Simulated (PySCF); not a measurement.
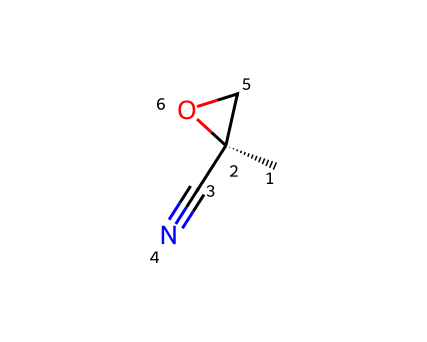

A structural formula, with wedges where it has stereocentres; small numbers name the atoms. The configuration is that of a computed structure (GFN2-xTB).

### What are the Cahn–Ingold–Prelog descriptors?

C2: R.

Run time: the TDDFT CAM-B3LYP/def2-SVPD run behind this (11 atoms in its input) needed 21 s of wall time on one thread of Intel Xeon Platinum 8375C, with a peak memory of 0.72 GiB. The host was shared with other jobs.
